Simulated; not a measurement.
**Quasiparticle gap of WSO (2H monolayer (Janus))**

Aim: the quasiparticle gap of WSO (2H monolayer (Janus)), starting from HSE06.

Method: HSE06, then G0W0 on it, plane waves, PAW, in the unnamed code.

**1. Starting point**

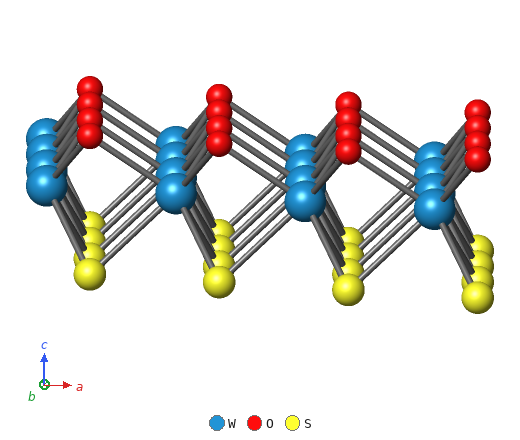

Start, viewed nearly edge on; tungsten blue, oxygen red, sulfur yellow. 4×4×1 cells are drawn.

The cell holds 3 atoms: 1 W, 1 O and 1 S. Cell: a = 3.005 Å, b = 3.005 Å, c = 28.800 Å, α = 90.0°, β = 90.0°, γ = 120.0°. Vacuum lies along c.

The structure was relaxed with PBE. The runs that relaxed it are not among those shown. Spin-orbit coupling is left out unless a step names it. The Coulomb interaction is cut off across the vacuum.

The logs state that the PAW files were generated under PBE.

**2. The starting point: HSE06**

HSE06 mixes in a quarter of exact exchange at short range.

This step: DFT, HSE06, plane waves, PAW; PAW set soft_1.

input.yaml reads:

```yaml
crystal:
  lattice:
    - [3.0054232082, 0.0, 0.0]
    - [-1.5027116041, 2.6027728474, 0.0]
    - [0.0, 0.0, 28.8]
  atoms:
    - { symbol: W, position: [0.3333333333, 0.6666666667, 0.5081420806] }
    - { symbol: O, position: [0.6666666667, 0.3333333333, 0.5486219072] }
    - { symbol: S, position: [0.6666666667, 0.3333333333, 0.4513780928] }
  periodic: [true, true, false]
kpoints:
  mp_grid: { grid: [6, 6, 1] }
  band_path:
    path:
      - [0.0, 0.0, 0.0]
      - [0.5, 0.0, 0.0]
      - [0.3333333333, 0.3333333333, 0.0]
      - [0.05, 0.0, 0.0]
    npoints: 1
hamiltonian:
  xc: hse06
  pseudopotentials: { kind: paw, paw: { folder: soft_1 } }
scf:
  occupations: { method: fixed }
  n_extra_bands: 5
  convergence: { dr2_threshold: 1.0e-10 }
output:
  eigenvalues: true
  write_density: true
  write_potential: true
  elf: true
  volumetric_format: npy
```

Launch:

```
> dft run input.yaml --threads 4 --pin off --max-ram 17510MiB --backend cpu --events-out ev --progress --plain --runs-dir out
```

Numbers of over 12 decimals in the logs are rounded to 6 here.

Log:

```text
scf.n_extra_bands = 5 over 13 filled bands (N_el = 26.0): the run solves 18 bands
Engine: dft, x86_64-unknown-linux-gnu
Pseudopotentials: kind: paw
Pseudopotential: W, paw, valence charge 14, recommended cutoff 420 eV (normal), soft_1/W.paw
Pseudopotential: O, paw, valence charge 6, recommended cutoff 420 eV (normal), soft_1/O.paw
Pseudopotential: S, paw, valence charge 6, recommended cutoff 420 eV (normal), soft_1/S.paw
Functional definition: HSE06
  parameter a = 0.25
  parameter omega = 0.11/bohr
  exchange = pbe_x - a*pbe_x_sr(omega) + a*exact_x_sr(omega)
  correlation = pbe_c
davidson cushion auto → on  (no smearing: the cushion is to keep the highest requested band from converging to the state above it; pin scf.eigensolver.cushion to override)
Crystal: 3 atoms, lattice volume = 225.286 Å³
Basis set: ecut = 420 eV, 4249 PW (Γ)
Bands: 18, of which v1, the nominal top of the filled ones, is band 13 counted from 1 (12 counted from 0)
Symmetry: 6 space group operations
Space group: P3m1 (ITA 156), of the structure as read, at distance tolerance 6.1e-5 Å
k-points: 7 of 36 (time reversal used)
Non-local potential: W, projectors of the file, l = 0: 3, l = 1: 2, l = 2: 2, l = 3: 1
Non-local potential: O, projectors of the file, l = 0: 2, l = 1: 2, l = 2: 1
Non-local potential: S, projectors of the file, l = 0: 2, l = 1: 2, l = 2: 1
PAW form: soft (Blöchl's): semilocal exchange-correlation on the pseudo side does not see the compensation charge
PAW frozen core: W, regenerated for the run's functional, and the local potential with it (the file was generated under x = pbe(κ = 0.804, μ = 0.219515), c = pbe(β = 0.066725))
PAW frozen core: O, regenerated for the run's functional, and the local potential with it (the file was generated under x = pbe(κ = 0.804, μ = 0.219515), c = pbe(β = 0.066725))
PAW frozen core: S, regenerated for the run's functional, and the local potential with it (the file was generated under x = pbe(κ = 0.804, μ = 0.219515), c = pbe(β = 0.066725))
PAW one-centre angular grid: W, 590 points (default); XC on 64 Gauss nodes
PAW one-centre angular grid: O, 110 points (default); XC on 96 Gauss nodes
PAW one-centre angular grid: S, 110 points (default); XC on 64 Gauss nodes
Initial density: superposition of atomic densities (neutral atoms: chi_scale 0, normalization atom)
Initial wavefunctions: pseudopotential atomic-orbital guess
Functional: x = pbe(κ = 0.804, μ = 0.219515), c = pbe(β = 0.066725), warm-up for x = pbe(κ = 0.804, μ = 0.219515) + 0.25 (exact − pbe) at short range (hse, ω = 0.207870 Å⁻¹), c = pbe(β = 0.066725); HSE06 as pw.x's `hse` composes it (authors' and Libxc's form: `xc: wpbeh`)
iter 1 solved again at ethr=2.86e-2 eV; its pass at ethr=1.00e-1 eV (dr2=7.44e0 eV) is discarded
SCF iter   1: F=—  HF=-11858.441401 eV  |F-HF|=—  |Δ(HF+E_count)|=         —  Δρ=5.24e-2  dr2=7.40e0  ethr=2.86e-2  ⟨swp⟩=2.1  Hψ=675  notcnv=0
preconditioner: auto → none  [insulator: Δε(μ)=2.206 eV  Ē_g=11.789 eV  n_scr=16 (ndim 8)  ℏωp=10.5 eV  f_vac=0.775]
SCF iter   2: F=—  HF=-11860.321494 eV  |F-HF|=—  |Δ(HF+E_count)|=    1.88e0  Δρ=8.86e-2  dr2=4.25e1  ethr=2.84e-2  ⟨swp⟩=5.1  Hψ=371  notcnv=0  defer=5  recentre
SCF iter   3: F=—  HF=-11857.550059 eV  |F-HF|=—  |Δ(HF+E_count)|=    2.77e0  Δρ=2.92e-2  dr2=5.84e0  ethr=2.84e-2  ⟨swp⟩=4.3  Hψ=376  notcnv=0  defer=1
iter 4 solved again at ethr=1.70e-3 eV; its pass at ethr=2.25e-2 eV (dr2=4.42e-1 eV) is discarded
SCF iter   4: F=—  HF=-11856.850753 eV  |F-HF|=—  |Δ(HF+E_count)|=   6.99e-1  Δρ=1.32e-2  dr2=4.36e-1  ethr=1.70e-3  ⟨swp⟩=3.3  Hψ=584  notcnv=0  defer=4
SCF iter   5: F=—  HF=-11856.784679 eV  |F-HF|=—  |Δ(HF+E_count)|=   6.61e-2  Δρ=7.77e-3  dr2=4.74e-2  ethr=1.68e-3  ⟨swp⟩=3.4  Hψ=310  notcnv=0
SCF iter   6: F=—  HF=-11856.780325 eV  |F-HF|=—  |Δ(HF+E_count)|=   4.35e-3  Δρ=8.03e-4  dr2=5.35e-3  ethr=1.82e-4  ⟨swp⟩=3.7  Hψ=350  notcnv=0  defer=1
SCF iter   7: F=—  HF=-11856.779784 eV  |F-HF|=—  |Δ(HF+E_count)|=   5.40e-4  Δρ=5.08e-4  dr2=1.39e-3  ethr=2.06e-5  ⟨swp⟩=3.1  Hψ=289  notcnv=0  defer=2
SCF iter   8: F=-11856.779597 eV  HF=-11856.779634 eV  |F-HF|=3.65e-5  |Δ(HF+E_count)|=   1.51e-4  Δρ=1.11e-4  dr2=4.45e-5  ethr=5.35e-6  ⟨swp⟩=3.3  Hψ=309  notcnv=0  defer=2
SCF 1 stopped early in 8 iterations: F = -11856.779597 eV  dr2 = 4.45e-5
  greatest PAW one-centre occupation: 0.999 electrons in one spin orbital (limit 2), on the W atom at site 0 (counted from 0), in its partial waves of l = 0
Initial density: handed on by an earlier stage of this run
Initial wavefunctions: those handed on with the density
Functional: x = pbe(κ = 0.804, μ = 0.219515) + 0.25 (exact − pbe) at short range (hse, ω = 0.207870 Å⁻¹), c = pbe(β = 0.066725); HSE06 as pw.x's `hse` composes it (authors' and Libxc's form: `xc: wpbeh`)
Exchange kernel: α = 0.2500, screened, ω = 0.2079 Å⁻¹, Wigner–Seitz truncation, v(0) = 1042.7412 eV·Å³, q-mesh 6×6×1, nearest image of the exchange supercell L = 18.03 Å, pair-density grid 15×15×135, without the augmentation charges, whose exchange is taken in its separable form by FFT convolution over the k-point mesh (sized by the pseudopotential files, 18×18×200 at the most), smooth part of the exact exchange by density-matrix convolution
Frozen-core exchange: fock
[...]
preconditioner: auto → none  [insulator: Δε(μ)=2.247 eV  Ē_g=12.483 eV  n_scr=16 (ndim 8)  ℏωp=10.5 eV  f_vac=0.784]
[...]
SCF iter   8: F=—  HF=-11857.797677 eV  |F-HF|=—  |Δ(HF+E_count)|=   2.96e-5  Δρ=9.20e-5  dr2=3.45e-5  ethr=6.30e-8  ⟨swp⟩=4.4  Hψ=366  notcnv=0  defer=5
SCF iter   9: F=-11857.797671 eV  HF=-11857.797671 eV  |F-HF|=5.05e-8  |Δ(HF+E_count)|=   5.62e-6  Δρ=2.49e-6  dr2=1.24e-6  ethr=6.30e-8  ⟨swp⟩=3.1  Hψ=330  notcnv=0
SCF 2 stopped early in 9 iterations: F = -11857.797671 eV  dr2 = 1.24e-6
  greatest PAW one-centre occupation: 1.000 electrons in one spin orbital (limit 2), on the W atom at site 0 (counted from 0), in its partial waves of l = 0
hybrid outer 1: dexx = +8.993e-3 eV, tail = 1.49e-5 eV
Exchange kernel: α = 0.2500, screened, ω = 0.2079 Å⁻¹, Wigner–Seitz truncation, v(0) = 1042.7412 eV·Å³, q-mesh 6×6×1, nearest image of the exchange supercell L = 18.03 Å, pair-density grid 15×15×135, without the augmentation charges, whose exchange is taken in its separable form by FFT convolution over the k-point mesh (sized by the pseudopotential files, 18×18×200 at the most), smooth part of the exact exchange by density-matrix convolution
Frozen-core exchange: fock
SCF iter   1: F=—  HF=-11857.797653 eV  |F-HF|=—  |Δ(HF+E_count)|=         —  Δρ=2.50e-5  dr2=1.07e-6  ethr=2.86e-7  ⟨swp⟩=3.6  Hψ=309  notcnv=0
preconditioner: auto → none  [insulator: Δε(μ)=2.139 eV  Ē_g=12.376 eV  n_scr=16 (ndim 8)  ℏωp=10.5 eV  f_vac=0.785]
SCF iter   2: F=—  HF=-11857.797653 eV  |F-HF|=—  |Δ(HF+E_count)|=   5.61e-8  Δρ=1.21e-5  dr2=1.77e-7  ethr=3.17e-9  ⟨swp⟩=4.7  Hψ=391  notcnv=0  defer=2
SCF iter   3: F=—  HF=-11857.797653 eV  |F-HF|=—  |Δ(HF+E_count)|=   2.45e-7  Δρ=4.95e-6  dr2=3.45e-7  ethr=5.24e-10  ⟨swp⟩=4.6  Hψ=403  notcnv=0  defer=3
SCF iter   4: F=—  HF=-11857.797653 eV  |F-HF|=—  |Δ(HF+E_count)|=   3.94e-8  Δρ=2.47e-6  dr2=7.93e-8  ethr=5.24e-10  ⟨swp⟩=4.3  Hψ=352  notcnv=0  defer=1
iter 5 solved again at ethr=1.64e-11 eV; its pass at ethr=2.82e-10 eV (dr2=4.27e-9 eV) is discarded
SCF iter   5: F=—  HF=-11857.797653 eV  |F-HF|=—  |Δ(HF+E_count)|=   8.96e-9  Δρ=5.20e-7  dr2=4.82e-9  ethr=1.64e-11  ⟨swp⟩=3.9  Hψ=618  notcnv=0
eigensolver tolerance schedule: the retry pair's looser diagonalisation over-reported the residual by 0.12 of it (diagonalisation noise at 0.13 of the residual, at the tolerance the schedule requests for it); recorded, not acted on — ethr = c·dr2/N_el stays at c = 1.0e-1
SCF iter   6: F=—  HF=-11857.797653 eV  |F-HF|=—  |Δ(HF+E_count)|=   5.63e-9  Δρ=8.23e-7  dr2=3.56e-9  ethr=1.47e-11  ⟨swp⟩=3.9  Hψ=369  notcnv=0  defer=6
SCF iter   7: F=-11857.797653 eV  HF=-11857.797653 eV  |F-HF|=0.00e0  |Δ(HF+E_count)|=  5.11e-10  Δρ=1.14e-7  dr2=5.35e-11  ethr=1.31e-11  ⟨swp⟩=3.7  Hψ=310  notcnv=0  defer=2
SCF 3 converged in 7 iterations: F = -11857.797653 eV  dr2 = 5.35e-11
hybrid outer 2: dexx = +3.296e-7 eV, tail = 6.77e-9 eV, Δε = 1.11e-3 eV (about 2.29e-5 eV left of the loop's levels)
NSCF: frozen V_eff on 4 k-points
WARN: The output density's exchange-correlation potential varies sharply where the density is thin. Do not read a vacuum level from v_tot or v_xc, or from such a field of the output density. On a cell that repeats whose density bears no net charge and no dipole along the vacuum's axis use v_es (v_loc + v_h of the components); under efield.dipole_correction with no amplitude use v_es + v_field, which holds any externa [...]
hybrid SCF converged: 2 outer / 16 inner (+8 warm-up), last move |dexx| = 3.30e-7 eV, tail = 6.77e-9 eV
Stability not checked: this state was not tested for a lower state beside it, because the functional holds exact exchange (a hybrid, or Hartree-Fock), whose exchange loop this test does not read (fock_operator; see scf.lower_state_search)
Free energy (F): -11857.797653 eV
Frozen-core exchange: fock
Harris-Foulkes:  -11857.797653 eV  (|F-HF|=0.00e0)
Internal energy: -11857.797653 eV  (E = F + TS)
E sigma→0 (E₀):  -11857.797653 eV
Fermi energy:    -6.146556 eV
--- Per-component energies (eV) ---
  E_band       = -707.382520
  E_kinetic    = 693.149221
  E_local      = -47810.642366  (includes V_loc(G=0)·N_el)
  E_nonlocal   = 61.232416
  E_hartree    = 23506.926572
  E_xc         = -341.375649
  E_vxc        = -322.306804  (∫ρ·V_xc dr)
  E_exx        = -70.958552  (= α·E_x^exact, valence–valence)
  E_paw        = -9363.197316  (= ΣΔE_a)
  E_vpaw       = -200.752147  (= ΣTr[D̂ρ^β])
  E_aug_tail   = 0.000880  (compensation charges beyond the density's cutoff)
  E_ewald      = 21470.110490
  E_core_change = -3.043347  (= ΣΔE_core)
  E_smearing   = -0.000000  (= −TS)
  E_closure    = 0.000000  (closes the sum)
  Σ components = -11857.797653   (vs F -11857.797653, Δ=1.82e-12)
--- Band table (eV; the first three rows and the last of 7) ---
  k-point 0: bands = [... 9 lower, -10.1304, -8.6100, -8.6100, -6.1466, -3.0255, -3.0255, -2.4412, -2.4412, ... 1 higher]
  k-point 1: bands = [... 9 lower, -10.4610, -9.3187, -8.9507, -6.8169, -3.3789, -3.1127, -2.6764, -1.7603, ... 1 higher]
  k-point 2: bands = [... 9 lower, -11.7934, -9.5950, -8.9725, -7.8925, -3.2996, -2.8920, -1.8995, -0.7444, ... 1 higher]
  k-point 6: bands = [... 9 lower, -11.9388, -10.9501, -9.8824, -7.1425, -4.0073, -2.1376, -1.2024, -0.3114, ... 1 higher]
  the weakly bound empty levels are not read free of the cell's end (exact_exchange)
```

It took 26 s on 4 threads of Intel Xeon 6975P-C (Granite Rapids), shared host; peak memory 2.5 GiB; 92 s of CPU time.

This step gave:

| Quantity | Value |
| --- | --- |
| gap | 2.139 eV |
| valence top at | Γ |
| conduction bottom at | K |
| least direct gap | 3.117 eV |
| cell height | 28.80 Å |
| thickness between outer atoms | 2.801 Å |
| ionisation potential (top face) | 7.079 eV |
| electron affinity (top face) | 4.940 eV |
| exact-exchange fraction | 0.25 |

Over mesh and listed points the gap is 2.139 eV, from k = Γ to k = (0.333, 0.333, 0.000). The least direct gap found is 3.117 eV, at k = (0.050, 0.000, 0.000). The program's warnings for this run: metallic iterate; xc potential rough in thin density.

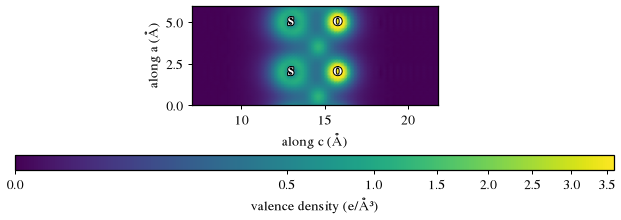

Valence density in the ca plane at fractional y = 0.333, with atoms of O and S within 0.2 Å of it. It is the smooth field of the valence electrons, not physical close to the nuclei. The colour scale is stretched toward low values. The far vacuum is left out of the map.

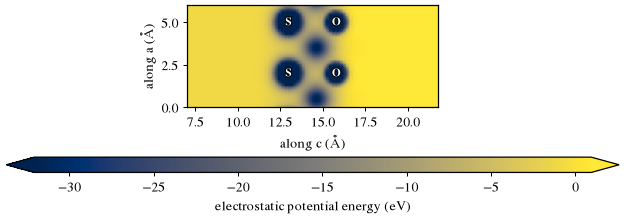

Electrostatic potential energy in the ca plane at fractional y = 0.333, with atoms of O and S within 0.2 Å of it. With pseudopotentials it is smooth inside the atoms' cores, unlike the true potential. The far vacuum is left out of the map.

[end of part 1 of 2]

[Paths, hosts, dates, memory and timing lines, banners, echoed tables and standing remarks are left out of the program output.]

[Logs are printed without paths, hosts, clocks, repeated set-up lines and the standing remarks that a program may print on its own settings, such as how far it seeks lower states.]

[Runs of the session that timed out or met a known fault of the program may be left out.]

[Cells called generated may have been cut or substituted from an entry of the Crystallography Open Database or the Materials Project.]

[Hosts, paths, dates, database ids (printed as entryN), source tags and the programs' standing remarks are cut or masked in the printed files.]
